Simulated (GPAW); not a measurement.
# Where the electrons go in SrBi₃

SrBi₃, cubic, space group Pm3̄m (No. 221); a = 5.075 Å. The map shows the electron density less that of free, spherical, neutral atoms set at the same places, in a plane through a Bi atom and its nearest neighbour. It comes from a PBE density from GPAW (a 450 eV cutoff and 5 × 5 × 5 k-points). The cell and the atoms were relaxed with PBE first. Red marks more electrons than in the free atoms, blue fewer; grey discs hide the 0.65 Å about each nucleus in or near the plane.

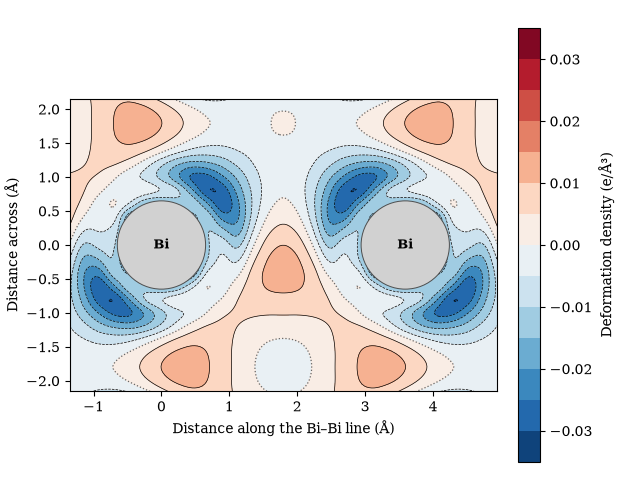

The two atoms are 3.59 Å apart, and the deformation density between them is highest about halfway, at 0.011 e/Å³. There is no strong ridge between the nuclei, as is usual for metals, whose bonding electrons are spread over the whole crystal. Summed over the region nearest to each atom, the charges are Bi −0.03 e and Sr +0.09 e (positive: electrons lost).

Values given without a source come from calculations.

The run (GPAW, SCF and density, PBE, SrBi3, 4 atoms, k-mesh 5×5×5, cutoff 450 eV) took 13 s on 4 MPI ranks of Arm Neoverse N1, shared host.
